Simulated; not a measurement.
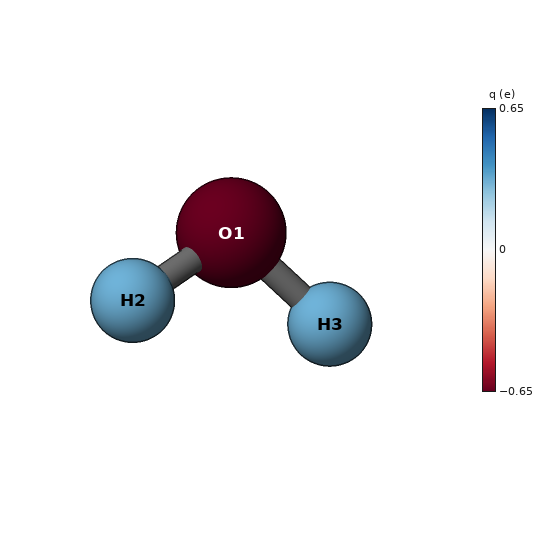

Atoms are coloured by their Mulliken charges. The geometry was computed by an optimisation with PBE0-D4/def2-TZVP. Level of theory: RKS PBE0-D4/def2-TZVP.

Give the Mulliken charges atom by atom.

| atom | value (e) |
| --- | --- |
| O1 | −0.65 |
| H2 | 0.32 |
| H3 | 0.32 |

Mulliken values depend strongly on the basis set and can even reverse the polarity of a bond.

Cost: the PBE0-D4/def2-TZVP relaxation behind this (3 atoms in its input) took 1.5 s on 4 threads of Intel Xeon at 2.5 GHz. The host was shared, so the time is rough. The program was a development build.
